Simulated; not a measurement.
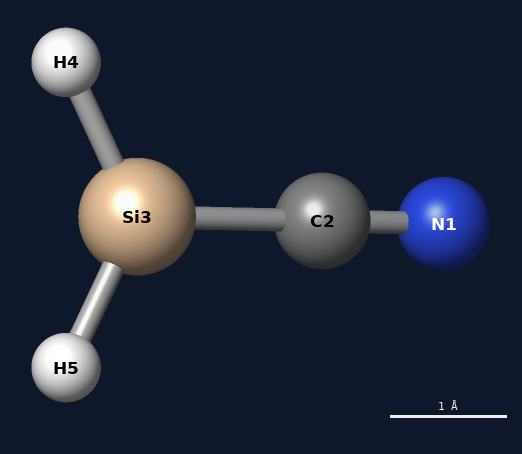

Atoms carry their numbers in the input. Charge +1, singlet. Computed geometry: PBE-D4/def2-SVP optimisation. No frequency run is at hand to confirm it as a minimum.

What are the angles N1–C2–Si3, C2–Si3–H4, H4–Si3–H5?

```csv
angle,degrees
N1–C2–Si3,180.0
C2–Si3–H4,117.6
H4–Si3–H5,124.9
```

The calculation behind this (5 atoms in its input) took 3.3 s (wall time) on 2 threads of Arm Neoverse V1. The host was shared with other jobs. The program was a development build.
